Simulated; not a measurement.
**CH$_{6}$OSSi: density, localisation and related maps**

```xyz
10

Si   -0.7967    0.0422   -0.2948
O     0.6679    1.1051   -1.0701
S    -1.2109   -1.0555   -1.8933
H     0.5886    0.6731   -1.9498
H    -1.6383    1.1963    0.1176
C     0.0903   -0.6049    1.2117
H     1.5446    0.9020   -0.7164
H     0.8787   -1.3104    0.9394
H    -0.6297   -1.1480    1.8304
H     0.5057    0.2000    1.8253
```

The product side of a reaction path; geometry: PBE0-D4/def2-TZVP.

All numbers below come from RKS PBE0-D4/def2-TZVPP.

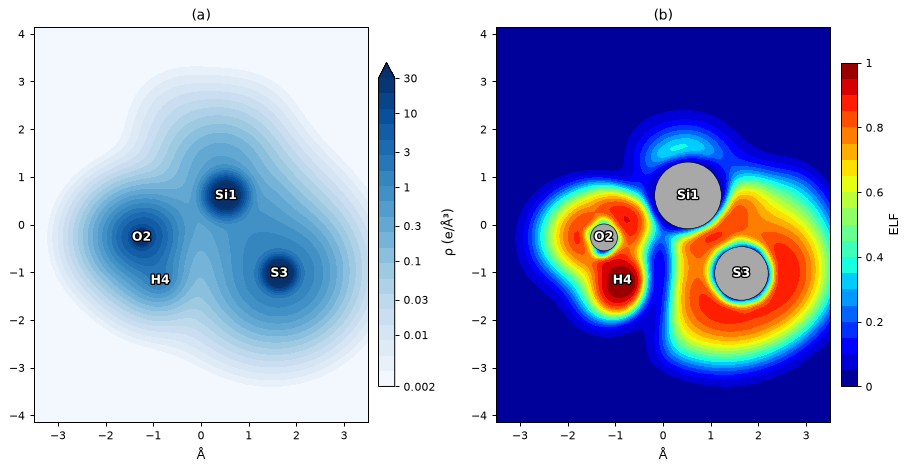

Figure 1. (a) electron density; (b) electron localisation function on the plane of atoms O2, Si1 and S3. Grey discs cover the atomic cores in the ELF map.

> Describe what can be read from this map.

- The plane passes through Si, O, S and H nuclei.
- Si–O (1.97 Å): ρ is about 0.56 e/Å³ halfway, with its minimum of 0.43 e/Å³ about 0.8 Å from Si; the ELF peaks at about 0.90 in the valence shell of O, 0.6 Å from its nucleus, and is about 0.65 at the midpoint.
- Si–S (1.98 Å): ρ is about 1 e/Å³ halfway; the ELF peaks at about 0.85 between the atoms: localised, covalent bonding.
- O–H (0.98 Å): ρ at the midpoint is about 3.8 e/Å³; the ELF climbs to about 1 towards the hydrogen, as it does in any bond to H; an ordinary covalent bond to hydrogen.
- The ELF also peaks beside S3, away from the bonds: lone-pair regions.

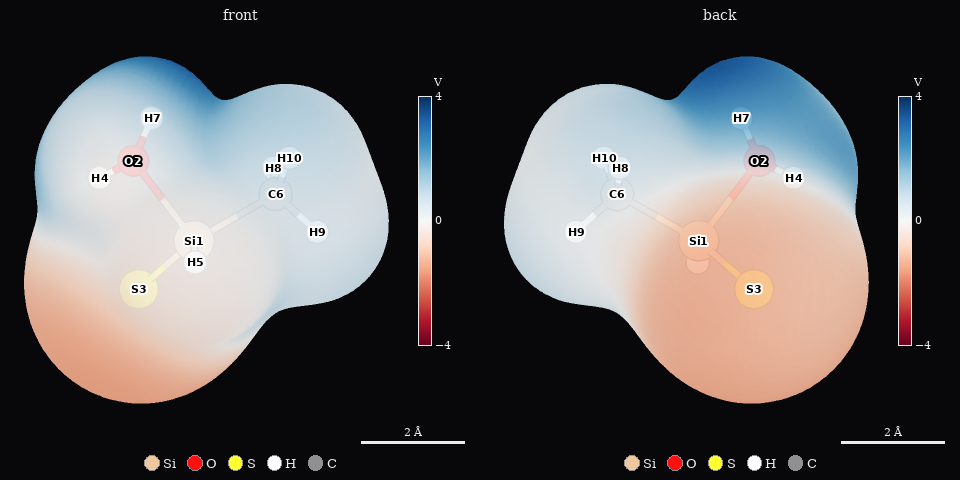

Figure 2. The molecular electrostatic potential painted on the density surface at 0.001 e/bohr³, seen from the front and from behind; the colour scale runs from red (negative) to blue (positive).

> Describe the electrostatic potential map.

The most negative region (about −1.5 V, or −35 kcal/mol for a unit charge) lies over S3, the most positive (about +3.3 V, or +76 kcal/mol for a unit charge) over H7.

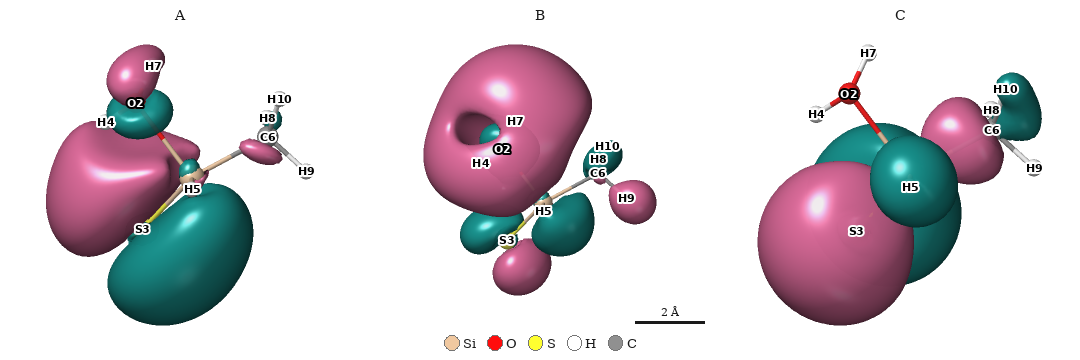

Figure 3. Three frontier orbitals at ±0.06 Å⁻³ᐟ² (teal and pink are the two phases), in no order.

> Order the three orbitals by energy and name them.

A is the HOMO−1 (−6.64 eV). By Hirshfeld shares it lies mainly on S3 (about 75 %) and Si1 (about 15 %); largely a lone pair of S3. C is the HOMO (−6.19 eV). By Hirshfeld shares it lies mainly on S3 (about 80 %); largely a lone pair of S3. B is the LUMO (−0.45 eV). By Hirshfeld shares it lies mainly on H7 (about 40 %), O2 (about 15 %), Si1 (about 15 %), H4 (about 10 %) and S3 (about 10 %).

> What is the HOMO–LUMO gap?

5.74 eV between the orbital energies.

Timing: the PBE0-D4/def2-TZVPP run behind this (10 atoms in its input) took 2.7 s of wall time on 4 threads of Intel Xeon at 2.7 GHz. Launch command: `dft run in.yaml --threads 4 --pin off --events-out ev --progress --plain --max-ram 9574MiB`. The host was shared, so the time is rough. The program was a development build.
